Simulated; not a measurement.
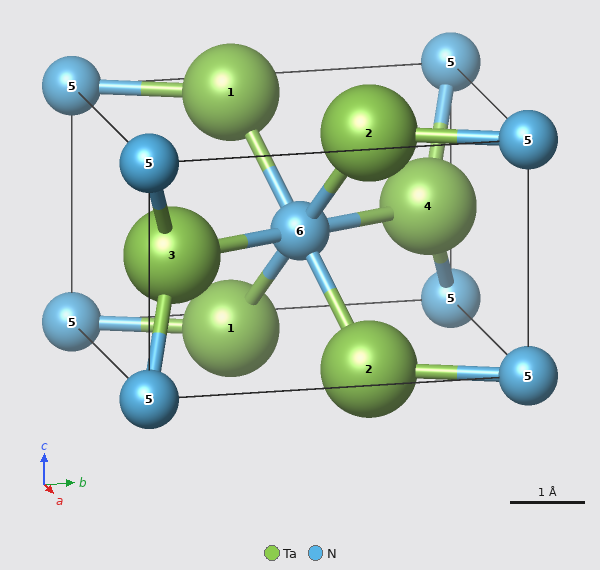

Fig. 1: The structure as given in the input (ball-and-stick view of the cell of the calculation, seen slightly off an axis; atoms are numbered from 1 in the order of the input). Near neighbours in the crystal (not all of them lie inside the picture): Ta has 3 N at 2.19 to 2.20 Å and 1 Ta at 2.17 Å; N has 6 Ta at 2.19 to 2.20 Å.

# Ta₂N: single-point calculation

- system: Ta₂N (Pnnm, 6 atoms in the cell)
- method: DFT PBE, scalar-relativistic, plane waves, PAW, no spin polarisation

The structure was made by swapping elements on the sites of another compound; it need not be a known phase. It belongs to a series of runs on one base structure; here: marcasite type (Pnnm, No. 58). Figures and captions count atoms from 1; the log counts them from 0 in places.

## The input
```yaml
crystal:
  lattice:
    - [4.3494416626, 0.0, 0.0]
    - [0.0, 5.3084599836, 0.0]
    - [0.0, 0.0, 3.313897594]
  atoms:
    - { symbol: Ta, position: [0.2004, 0.3787, 0.0] }
    - { symbol: Ta, position: [0.7996, 0.6213, 0.0] }
    - { symbol: Ta, position: [0.7004, 0.1213, 0.5] }
    - { symbol: Ta, position: [0.2996, 0.8787, 0.5] }
    - { symbol: "N", position: [0.0, 0.0, 0.0] }
    - { symbol: "N", position: [0.5, 0.5, 0.5] }
basis:
  ecutwfc: 420
kpoints:
  mp_grid: { grid: [4, 4, 6] }
hamiltonian:
  xc: pbe
scf:
  occupations: { method: gaussian, width: 0.1 }
  lower_state_search: "off"
output:
  forces: true
  stress: true
  eigenvalues: true
```

Machine: 1 thread of Intel Xeon (Granite Rapids), 192 GiB of memory available, shared host.

Launched with:
```bash
dft run input.yaml --threads 1 --pin off --max-ram 2560MiB --backend cpu --events-out ev --progress --plain --runs-dir out
```

## Output
```
Engine: dft, x86_64-unknown-linux-gnu
Pseudopotentials: kind: paw
Pseudopotential: Ta, paw, valence charge 13, recommended cutoff 420 eV (normal), Ta.paw
Pseudopotential: N, paw, valence charge 5, recommended cutoff 420 eV (normal), N.paw
Functional definition: PBE
  parameter kappa = 0.804
  parameter beta = 0.06672455060314922
  exchange = pbe_x(kappa = kappa, mu = beta*pi^2/3)
  correlation = pbe_c(beta = beta)
Crystal: 6 atoms, lattice volume = 76.514 Å³
Basis set: ecut = 420 eV, 1501 PW (Γ), exchange–correlation on 60×72×48 points (8 copies of the dense FFT grid, shifted against one another)
Bands: 38, of which v1, the nominal top of the filled ones, is band 31 counted from 1 (30 counted from 0)
Symmetry: 8 space group operations
Space group: Pnnm (ITA 58), of the structure as read, at distance tolerance 4.2e-5 Å
k-points: 36 of 96
Non-local potential: Ta, projectors of the file, l = 0: 3, l = 1: 2, l = 2: 2, l = 3: 1
Non-local potential: N, projectors of the file, l = 0: 2, l = 1: 2, l = 2: 1
PAW form: soft (Blöchl's): semilocal exchange-correlation on the pseudo side does not see the compensation charge
PAW one-centre angular grid: Ta, 590 points (default); XC on 64 Gauss nodes
PAW one-centre angular grid: N, 110 points (default); XC on 64 Gauss nodes
Initial density: superposition of atomic densities (neutral atoms: chi_scale 0, normalization atom), corrected by the library's trained network
Initial wavefunctions: pseudopotential atomic-orbital guess
Functional: x = pbe(κ = 0.804, μ = 0.2195149727645171), c = pbe(β = 0.06672455060314922)
SCF iter   1: F=—  HF=-40495.943234 eV  |F-HF|=—  |Δ(HF+E_count)|=         —  Δρ=1.31e-2  dr2=1.33e-1  ethr=1.77e-3  ⟨swp⟩=5.1  Hψ=5418  notcnv=0
preconditioner: auto → Kerker (q_TF=auto, 2.634 Å⁻¹)  [metal: Δε(μ)=0.041 eV  Ē_g=8.015 eV  σ=0.100 eV  W_gap=0.23  n_scr=20 (ndim 8)  ℏωp=23.3 eV  f_vac=0.000  D(μ)=3.17/eV (n_scr^D=28)]
SCF iter   2: F=—  HF=-40495.918823 eV  |F-HF|=—  |Δ(HF+E_count)|=   2.44e-2  Δρ=5.21e-3  dr2=1.19e-2  ethr=2.14e-4  ⟨swp⟩=2.0  Hψ=2071  notcnv=0  defer=9
SCF iter   3: F=—  HF=-40495.918030 eV  |F-HF|=—  |Δ(HF+E_count)|=   7.92e-4  Δρ=2.61e-3  dr2=3.64e-3  ethr=1.93e-5  ⟨swp⟩=1.1  Hψ=1305  notcnv=0  defer=9
SCF iter   4: F=—  HF=-40495.917544 eV  |F-HF|=—  |Δ(HF+E_count)|=   4.86e-4  Δρ=3.76e-4  dr2=8.08e-5  ethr=5.88e-6  ⟨swp⟩=2.0  Hψ=1758  notcnv=0  defer=9
SCF iter   5: F=—  HF=-40495.917547 eV  |F-HF|=—  |Δ(HF+E_count)|=   2.57e-6  Δρ=7.81e-5  dr2=4.20e-6  ethr=1.30e-7  ⟨swp⟩=2.0  Hψ=1832  notcnv=0  defer=9
SCF iter   6: F=-40495.917547 eV  HF=-40495.917547 eV  |F-HF|=2.11e-10  |Δ(HF+E_count)|=   3.47e-7  Δρ=1.13e-5  dr2=5.98e-8  ethr=1.61e-10  ⟨swp⟩=9.1  Hψ=6724  notcnv=0
SCF 1 converged in 6 iterations: F = -40495.917547 eV  dr2 = 5.98e-8
  greatest PAW one-centre occupation: 0.999 electrons in one spin orbital (limit 2), on the Ta atom at site 3 (counted from 0), in its partial waves of l = 0
SCF converged after 6 iterations
Free energy (F): -40495.917547 eV
Harris-Foulkes:  -40495.917547 eV  (|F-HF|=2.11e-10)
Internal energy: -40495.901483 eV  (E = F + TS)
E sigma→0 (E₀):  -40495.909515 eV
Entropy (-TS):   -0.016063 eV (-2.677 meV/atom)
Fermi energy:    20.508054 eV
--- Per-component energies (eV) ---
  E_band       = -268.534006
  E_kinetic    = 1753.885794
  E_local      = -2384.949399  (includes V_loc(G=0)·N_el)
  E_nonlocal   = 159.104417
  E_hartree    = 840.487606
  E_xc         = -1001.745594
  E_vxc        = -979.371863  (∫ρ·V_xc dr)
  E_paw        = -33847.378211  (= ΣΔE_a)
  E_vpaw       = -498.178667  (= ΣTr[D̂ρ^β])
  E_aug_tail   = 0.000796  (compensation charges beyond the density's cutoff)
  E_ewald      = -6015.306891
  E_smearing   = -0.016063  (= −TS)
  E_closure    = 0.000000  (closes the sum)
  Σ components = -40495.917547   (vs F -40495.917547, Δ=0.00e0)
--- Forces (eV/Å), atoms counted from 1 ---
  atom   1  Ta     7.97895508    -6.85139450     0.00000000
  atom   2  Ta    -7.97895508     6.85139450     0.00000000
  atom   3  Ta     7.97895508     6.85139450     0.00000000
  atom   4  Ta    -7.97895508    -6.85139450     0.00000000
  atom   5  N      0.00000000     0.00000000     0.00000000
  atom   6  N     -0.00000000    -0.00000000     0.00000000
  max |Σ_I F_I| component: 1.26e-29 eV/Å
--- Stress (GPa, compression-positive) ---
       72.740279       0.000000       0.000000
        0.000000      34.017877       0.000000
        0.000000       0.000000     -14.519485
  P = ⅓ Tr σ = 30.7462 GPa (307.462 kbar)
--- Band table (eV; the first three rows and the last of 36) ---
  k-point 0: bands = ["-47.6016", "-47.5280", "-47.0216", "-47.0059", "-15.9502", "-15.6265", "-14.3112", "-14.2476", "-14.1933", "-14.0613", "-13.9154", "-13.6820", "-13.5551", "-13.4900", "-12.3390", "-12.2788", "3.7273", "5.0611", "12.9554", "13.5901", "14.0255", "14.6435", "15.5439", "15.6713", "16.0051", "16.4405", "18.5256", "18.7244", "18.9677", "19.5999", "19.8245", "20.0715", "21.6061", "21.9289", "22.0062", "22.0656", "22.4355", "23.2998"]
  k-point 1: bands = ["-47.5947", "-47.5309", "-47.0187", "-47.0051", "-15.9225", "-15.6425", "-14.3231", "-14.2865", "-14.1184", "-14.0722", "-14.0132", "-13.7000", "-13.5952", "-13.5433", "-12.3393", "-12.2854", "3.9270", "5.0610", "13.2838", "13.4332", "13.9327", "14.7678", "14.9380", "15.5331", "16.6977", "16.7196", "18.0929", "18.3507", "19.0792", "19.1386", "19.5798", "20.6013", "20.9125", "21.6527", "22.5216", "23.4612", "23.4664", "23.9740"]
  k-point 2: bands = ["-47.5772", "-47.5403", "-47.0121", "-47.0042", "-15.8517", "-15.6905", "-14.3984", "-14.2282", "-14.2168", "-14.1094", "-14.0015", "-13.7645", "-13.6686", "-13.6462", "-12.3365", "-12.3032", "4.3592", "4.9849", "13.0481", "14.0165", "14.0442", "14.5987", "14.9564", "15.1826", "16.5094", "16.8533", "17.3573", "17.9602", "18.8858", "19.3182", "20.5306", "20.9071", "21.8013", "22.0416", "23.0475", "24.2875", "24.5333", "24.8825"]
  k-point 35: bands = ["-47.5357", "-47.5357", "-47.0292", "-47.0292", "-15.7340", "-15.7340", "-14.5437", "-14.5437", "-14.2302", "-14.2302", "-13.6982", "-13.6982", "-13.6011", "-13.6011", "-12.3737", "-12.3737", "4.7460", "4.7460", "13.5283", "13.5283", "13.8810", "13.8810", "15.3085", "15.3085", "16.8709", "16.8709", "17.2671", "17.2671", "20.3277", "20.3277", "21.7568", "21.7568", "21.7765", "21.7765", "23.2355", "23.2355", "24.3559", "24.3559"]
```

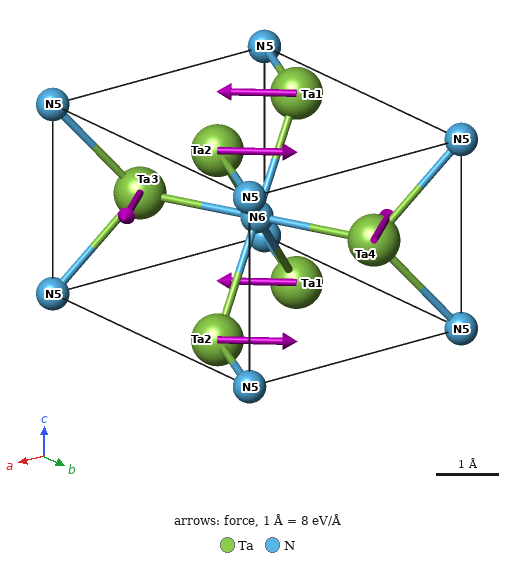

Fig. 2: Forces on the atoms as pink arrows (ball-and-stick view of the cell of the calculation, seen at an oblique angle; atoms are numbered from 1 in the order of the input). The largest act on all 4 Ta atoms (10.52 eV/Å). The geometry is not a stationary point of this energy.

## Results in brief

- outcome: converged
- space group (tolerance 0.01 Å): Pnnm (58)
- electrons treated: 62
- free energy: −40495.9175 eV
- Fermi energy: 20.508 eV
- gap on the k-point mesh: none (metallic)
- pressure: 30.75 GPa
- largest force (length of the vector): 10.517 eV/Å
- wall time: 2.4 s
- peak memory: 0.42 GiB

## Remarks

Spin–orbit coupling is left out, which matters for Ta.
